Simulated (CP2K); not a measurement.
# PM6 run of C3H3F (SMILES C=C[C]F)

Aim: the energy change on altering one bond length of C3H3F at PM6, from 2 runs. 

The calculation is run with CP2K 2026.2.

2 further runs of the same task are left out: 1 that didn't finish, 1 set aside as unsound or not needed.

### Step 1. The structure to begin with

C3H3F has 7 atoms, charge 0, and is taken as a triplet. As SMILES, `C=C[C]F`. Geometry: relaxed at GFN2-xTB.

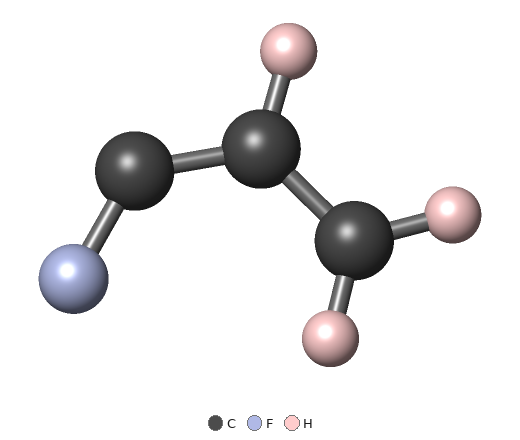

Viewed from a chosen angle; carbon dark grey, fluorine light blue, hydrogen pink.

### Step 2. Energy and gradient at PM6

Input file molecule.pdb:

```
HETATM    1 C    MOL A   1      -0.055   0.877  -0.362  1.00  0.00           C
HETATM    2 C    MOL A   1       0.214  -0.104   0.571  1.00  0.00           C
HETATM    3 C    MOL A   1       0.010  -1.429   0.386  1.00  0.00           C
HETATM    4 F    MOL A   1      -0.467  -2.066  -0.668  1.00  0.00           F
HETATM    5 H    MOL A   1      -0.460   0.631  -1.326  1.00  0.00           H
HETATM    6 H    MOL A   1       0.138   1.909  -0.133  1.00  0.00           H
HETATM    7 H    MOL A   1       0.620   0.182   1.532  1.00  0.00           H
END
```

Input file mol.inp:

```
&GLOBAL
  PROJECT_NAME mol
  RUN_TYPE ENERGY_FORCE
  PRINT_LEVEL MEDIUM
&END GLOBAL

&FORCE_EVAL
  METHOD Quickstep
  &DFT
    MULTIPLICITY 3
    UKS T
    &QS
      METHOD PM6
      EPS_DEFAULT 1.0E-10
      &SE
        &COULOMB
          CUTOFF [angstrom] 50
          RC_RANGE [angstrom] 0
        &END COULOMB
        &EXCHANGE
          CUTOFF [angstrom] 50
          RC_RANGE [angstrom] 0
        &END EXCHANGE
      &END SE
    &END QS
    ! cluster boundary conditions
    &POISSON
      PERIODIC NONE
      POISSON_SOLVER ANALYTIC
    &END POISSON
    &SCF
      SCF_GUESS ATOMIC
      EPS_SCF 1.0E-06
      MAX_SCF 100
      ADDED_MOS 8
      &DIAGONALIZATION
        ALGORITHM STANDARD
      &END DIAGONALIZATION
      &MIXING
        METHOD DIRECT_P_MIXING
        ALPHA 0.4
      &END MIXING
    &END SCF
    ! extra output
    &PRINT
      &MOMENTS
        PERIODIC F
        REFERENCE COM
        MAX_MOMENT 1
      &END MOMENTS
      &MO ON
        ENERGIES T
        OCCUPATION_NUMBERS T
        NDIGITS 6
        &EACH
          QS_SCF 0
        &END EACH
        ADD_LAST NUMERIC
      &END MO
      &HIRSHFELD OFF
      &END HIRSHFELD
    &END PRINT
  &END DFT
  &SUBSYS
    ! box in angstrom
    &CELL
      ABC 11.1 14 12.9
      PERIODIC NONE
    &END CELL
    &TOPOLOGY
      COORD_FILE_NAME molecule.pdb
      COORD_FILE_FORMAT PDB
      CONN_FILE_FORMAT OFF
      &CENTER_COORDINATES
      &END CENTER_COORDINATES
    &END TOPOLOGY
  &END SUBSYS
  &PRINT
    &FORCES ON
    &END FORCES
  &END PRINT
&END FORCE_EVAL
```

The run is started by

```bash
OMP_NUM_THREADS=1 cp2k.psmp mol.inp > mol.out
```

Log:

```text
CP2K| version string:                                       CP2K version 2026.2
[...]
 GLOBAL| Method name                                                        CP2K
[...]
 GLOBAL| Run type                                                   ENERGY_FORCE
[...]
 *** WARNING in qs_environment.F:2210 :: More added MOs requested than     ***
 *** available. The full set of unoccupied MOs will be used. Use           ***
 *** 'ADDED_MOS -1' to always use all available MOs and to get rid of this ***
[...]
                             - Atoms:                                          7
[...]
                             - Spherical basis functions:                     19
[...]
 Number of electrons:                                                         12
[...]
     1 P_Mix/Diag. 0.40E+00    0.0     0.38280216       -27.1146133962 -2.71E+01
[...]
    22 DIIS/Diag.  0.39E-06    0.0     0.00000033       -32.1928334236 -7.26E-12
  *** SCF run converged in    22 steps ***
  Core-core repulsion energy [eV]:                           1253.68189106700152
  Core Hamiltonian energy [eV]:                             -1430.58113945898708
  Two-electron integral energy [eV]:                        -1398.22459865813812
  Electronic energy [eV]:                                   -2129.69343878805603
  Total energy [eV]:                                         -876.01154772105485
  Atomic reference energy [eV]:                               877.33188856341314
  Heat of formation [kcal/mol]:                                30.44778556198423
[...]
 SE_DIPOLE| Moment [Debye]         -0.26894561      -1.20606925      -0.38298133
 SE_DIPOLE| Derivative [a.u.]       0.00000000       0.00000000       0.00000000
 ENERGY| Total FORCE_EVAL ( QS ) energy [hartree]            -32.192833423649418
 FORCES| Atomic forces [hartree/bohr]
 FORCES|   Atom     x               y               z               |f|
 FORCES|      1 -1.20290563E-03 -5.93504032E-04 -2.66504738E-03   2.98357278E-03
 FORCES|      2  4.21408078E-03 -1.69390175E-03  1.10490986E-02   1.19461442E-02
 FORCES|      3 -1.85517285E-02 -1.39648717E-02 -4.36791841E-02   4.94677208E-02
 FORCES|      4  1.30601449E-02  7.12948294E-03  3.14657234E-02   3.48064457E-02
 FORCES|      5 -5.56808475E-04  4.21065397E-03 -2.60530532E-03   4.98269589E-03
 FORCES|      6 -9.60201103E-04  1.51779382E-03 -2.86072721E-03   3.37778691E-03
 FORCES|      7  3.99741799E-03  3.39434676E-03  9.29544198E-03   1.06726839E-02
 FORCES| Sum     4.85722573E-17 -1.19348975E-15 -4.96130914E-16
 FORCES| Total atomic force                                       1.29341522E-15
[...]
```

Wall time 1 s (1 thread of Intel Xeon 6975P-C (Granite Rapids), shared host); peak memory 0.18 GiB.

### Step 3. The distorted shape

Input file molecule.pdb:

```
HETATM    1 C    MOL A   1      -0.137   0.820  -0.554  1.00  0.00           C
HETATM    2 C    MOL A   1       0.133  -0.161   0.379  1.00  0.00           C
HETATM    3 C    MOL A   1      -0.071  -1.487   0.194  1.00  0.00           C
HETATM    4 F    MOL A   1      -0.549  -2.124  -0.860  1.00  0.00           F
HETATM    5 H    MOL A   1      -0.541   0.574  -1.518  1.00  0.00           H
HETATM    6 H    MOL A   1       0.057   1.852  -0.325  1.00  0.00           H
HETATM    7 H    MOL A   1       0.620   0.182   1.532  1.00  0.00           H
END
```

Input file qs.inp:

```
&FORCE_EVAL
   METHOD QUICKSTEP
   &DFT
      CHARGE 0
      MULTIPLICITY 3
      UKS T
      &QS
         METHOD PM6
         EPS_DEFAULT 1.0E-10
         &SE
            &COULOMB
               CUTOFF [angstrom] 50
               RC_RANGE [angstrom] 0
            &END COULOMB
            &EXCHANGE
               CUTOFF [angstrom] 50
               RC_RANGE [angstrom] 0
            &END EXCHANGE
         &END SE
      &END QS
      &POISSON
         PERIODIC NONE
         POISSON_SOLVER ANALYTIC
      &END POISSON
      &SCF
         SCF_GUESS ATOMIC
         EPS_SCF 1.0E-06
         MAX_SCF 100
         ADDED_MOS 8
         &DIAGONALIZATION
            ALGORITHM STANDARD
         &END DIAGONALIZATION
         &MIXING
            METHOD DIRECT_P_MIXING
            ALPHA 0.4
         &END MIXING
      &END SCF
      &PRINT
         &MOMENTS
            PERIODIC F
            REFERENCE COM
            MAX_MOMENT 1
         &END MOMENTS
         &MO ON
            ENERGIES T
            OCCUPATION_NUMBERS T
            NDIGITS 6
            &EACH
               QS_SCF 0
            &END EACH
            ADD_LAST NUMERIC
         &END MO
         &HIRSHFELD OFF
         &END HIRSHFELD
      &END PRINT
   &END DFT
   &SUBSYS
      &CELL
         ABC [angstrom] 11.2 14 13
         PERIODIC NONE
      &END CELL
      &TOPOLOGY
         COORD_FILE_NAME molecule.pdb
         COORD_FILE_FORMAT PDB
         CONN_FILE_FORMAT OFF
         &CENTER_COORDINATES
         &END CENTER_COORDINATES
      &END TOPOLOGY
   &END SUBSYS
   &PRINT
      &FORCES ON
      &END FORCES
   &END PRINT
&END FORCE_EVAL

&GLOBAL
   PROJECT_NAME qs
   RUN_TYPE ENERGY_FORCE
   PRINT_LEVEL MEDIUM
&END GLOBAL
```

The run is started by

```bash
OMP_NUM_THREADS=1 cp2k.psmp qs.inp > qs.out
```

Log:

```text
CP2K| version string:                                       CP2K version 2026.2
[...]
 GLOBAL| Method name                                                        CP2K
[...]
 GLOBAL| Run type                                                   ENERGY_FORCE
[...]
 *** WARNING in qs_environment.F:2210 :: More added MOs requested than     ***
 *** available. The full set of unoccupied MOs will be used. Use           ***
 *** 'ADDED_MOS -1' to always use all available MOs and to get rid of this ***
[...]
                             - Atoms:                                          7
[...]
                             - Spherical basis functions:                     19
[...]
 Number of electrons:                                                         12
[...]
     1 P_Mix/Diag. 0.40E+00    0.0     0.38321840       -27.2085924905 -2.72E+01
[...]
    23 DIIS/Diag.  0.39E-06    0.0     0.00000042       -32.1773991428 -8.51E-12
  *** SCF run converged in    23 steps ***
  Core-core repulsion energy [eV]:                           1242.00732478201394
  Core Hamiltonian energy [eV]:                             -1429.12346946489060
  Two-electron integral energy [eV]:                        -1376.95082979421704
  Electronic energy [eV]:                                   -2117.59888436199935
  Total energy [eV]:                                         -875.59155957998519
  Atomic reference energy [eV]:                               877.33188856341314
  Heat of formation [kcal/mol]:                                40.13294294530379
[...]
 SE_DIPOLE| Moment [Debye]         -0.39935819      -1.31207339      -0.68290837
 SE_DIPOLE| Derivative [a.u.]       0.00000000       0.00000000       0.00000000
 ENERGY| Total FORCE_EVAL ( QS ) energy [hartree]            -32.177399142786065
 FORCES| Atomic forces [hartree/bohr]
 FORCES|   Atom     x               y               z               |f|
 FORCES|      1  3.02728252E-03 -3.59620183E-03  8.36796236E-03   9.59791129E-03
 FORCES|      2  2.89620411E-02  1.54606723E-02  6.99015788E-02   7.72273458E-02
 FORCES|      3 -1.44933716E-02 -3.48368591E-03 -3.58658337E-02   3.88400813E-02
 FORCES|      4  1.30659721E-02  7.39944141E-03  3.12988466E-02   3.47143942E-02
 FORCES|      5 -5.57343475E-04  3.75981941E-03 -2.33072653E-03   4.45860515E-03
 FORCES|      6 -1.13513418E-03  1.14130017E-03 -3.04392983E-03   3.44334205E-03
 FORCES|      7 -2.88694465E-02 -2.06813456E-02 -6.83278978E-02   7.70056142E-02
 FORCES| Sum     6.24500451E-17 -1.27675648E-15 -1.66533454E-16
 FORCES| Total atomic force                                       1.28908514E-15
[...]
```

Run time: 1.1 s. Hardware: 1 thread of Intel Xeon 6975P-C (Granite Rapids), shared host; peak memory 0.19 GiB.

### Step 4. Results

At PM6:

| quantity | value |
| --- | --- |
| first shape: total energy | -32.19283 Eh |
| first shape: dipole moment | 1.29 D |
| first shape: HOMO energy (highest over α and β) | -9.28 eV |
| first shape: LUMO energy (lowest over α and β) | -0.32 eV |
| first shape: heat of formation at this unrelaxed shape | 30.4 kcal/mol |
| first shape: largest force on an atom | 2.544 eV/Å |
| distorted shape: total energy | -32.17740 Eh |
| distorted shape: dipole moment | 1.53 D |
| distorted shape: HOMO energy (highest over α and β) | -9.19 eV |
| distorted shape: LUMO energy (lowest over α and β) | -0.22 eV |
| distorted shape: heat of formation at this unrelaxed shape | 40.1 kcal/mol |
| distorted shape: largest force on an atom | 3.971 eV/Å |
| energy change with the C2–H7 bond stretched from 1.082 to 1.298 Å | 0.420 eV |

With the C2–H7 bond stretched from 1.082 to 1.298 Å the energy rises by 0.42 eV (9.7 kcal/mol). The first shape isn't relaxed at this level, so the change isn't measured from a minimum. The largest force (first shape) is 2.54 eV/Å: the shape isn't a stationary point for this species at this level.
